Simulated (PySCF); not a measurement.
Run report: C6H10NP, excited-state calculation

- system: C6H10NP
- method: TDA OLYP/def2-SVPD, vertical, gas phase, core orbitals frozen in the response (PySCF 2.14.0)

The run did not end well. The geometry comes from this level: GFN2-xTB, altered.

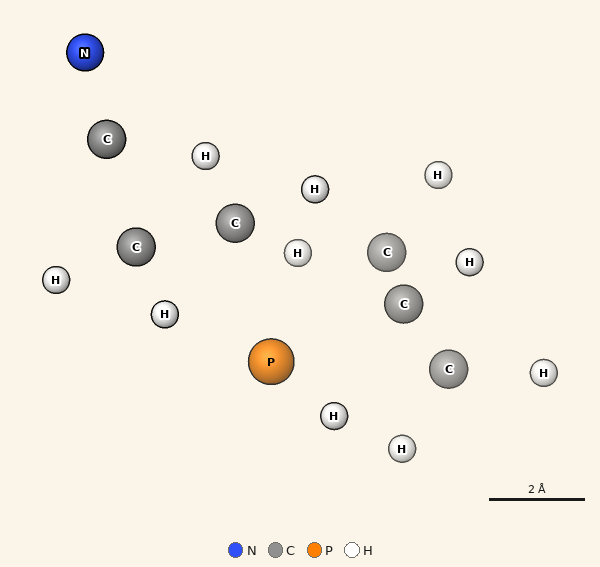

The input geometry (ball-and-stick view, seen at a tilt). Sticks are drawn by distance; a stretched bond gets none, so the picture shows separate pieces.

Input:
```
{"job": {"kind": "uv", "xc": "OLYP", "basis": "def2-SVPD", "nstates": 25, "ntriplets": 0, "tda": true, "scf": {"max_cycle": 94}}, "charge": 0, "multiplicity": 1}
N      8.434246     2.149523     1.239664
C      6.887200     0.723930     0.747274
C      4.888916    -1.018328     0.131941
C      2.319761     0.314192     0.225339
P     -0.289127    -1.955107    -0.489000
C     -2.839746     0.384483    -0.704085
C     -5.527685    -0.512432    -0.524144
C     -4.371360     0.876548     1.638872
H      4.931853    -2.585278     1.481038
H      5.234586    -1.783446    -1.758874
H      1.987900     1.065790     2.123956
H      2.275027     1.895182    -1.106635
H      0.194693    -2.049450    -3.098715
H     -2.462014     1.980969    -1.936829
H     -5.863493    -2.514276    -0.308240
H     -6.929759     0.439544    -1.660458
H     -3.914734    -0.188887     3.320378
H     -4.972819     2.788982     2.017327
```

The first line tells a small driver script what to run in PySCF; the rest is the geometry in Å.

Hardware: 1 CPU thread, shared host.

Launch command:
```bash
OMP_NUM_THREADS=1 python <driver script> task.json out
```

Log:
```
final grid: 143888 points
cycle   1  E = -626.4673354935  dE =  8.574e-02  |g| = 1.789e+00  |ddm| = 3.522e+00
cycle   2  E = -594.2944629577  dE =  3.217e+01  |g| = 6.397e+00  |ddm| = 6.751e+00
cycle   3  E = -613.4141866240  dE = -1.912e+01  |g| = 4.462e+00  |ddm| = 6.490e+00
cycle   4  E = -604.5910050638  dE =  8.823e+00  |g| = 4.289e+00  |ddm| = 6.643e+00
cycle   5  E = -622.4801288166  dE = -1.789e+01  |g| = 3.020e+00  |ddm| = 5.188e+00
cycle   6  E = -615.3216039459  dE =  7.159e+00  |g| = 3.500e+00  |ddm| = 4.802e+00
cycle   7  E = -615.2664838787  dE =  5.512e-02  |g| = 4.476e+00  |ddm| = 5.341e+00
cycle   8  E = -622.1914175568  dE = -6.925e+00  |g| = 2.895e+00  |ddm| = 4.267e+00
cycle   9  E = -626.5457944138  dE = -4.354e+00  |g| = 1.785e+00  |ddm| = 3.061e+00
cycle  10  E = -611.8500832942  dE =  1.470e+01  |g| = 3.798e+00  |ddm| = 4.767e+00
[... 74 cycles left out ...]
cycle  85  E = -611.7818969774  dE =  1.034e+01  |g| = 4.159e+00  |ddm| = 5.010e+00
cycle  86  E = -548.2367210032  dE =  6.355e+01  |g| = 6.371e+00  |ddm| = 1.232e+01
cycle  87  E = -586.5469227328  dE = -3.831e+01  |g| = 5.073e+00  |ddm| = 1.026e+01
cycle  88  E = -606.1322576694  dE = -1.959e+01  |g| = 4.327e+00  |ddm| = 5.164e+00
cycle  89  E = -606.6779094091  dE = -5.457e-01  |g| = 3.896e+00  |ddm| = 5.246e+00
cycle  90  E = -618.0718415961  dE = -1.139e+01  |g| = 3.116e+00  |ddm| = 5.009e+00
cycle  91  E = -614.7980469299  dE =  3.274e+00  |g| = 3.951e+00  |ddm| = 5.179e+00
cycle  92  E = -619.8658139296  dE = -5.068e+00  |g| = 3.128e+00  |ddm| = 4.838e+00
cycle  93  E = -593.7407022098  dE =  2.613e+01  |g| = 5.253e+00  |ddm| = 1.424e+01
cycle  94  E = -594.4757352070  dE = -7.350e-01  |g| = 4.982e+00  |ddm| = 1.311e+01
SCF not converged, last energy = -594.4757352070
```

What the run reported:

```csv
quantity,value
outcome,not converged
total energy,−594.475735 hartree
HOMO,−6.09 eV
LUMO,−5.34 eV
dipole moment,640.55 D
wall time,2.3 min
peak memory,0.65 GiB
```

Some settings of this run were drawn to be unusual or wrong. The run did not converge. At least one of its steps failed, so the values that rest on that step are not results.

Hardware used: one thread of Arm Neoverse V2. The machine was shared with other jobs.
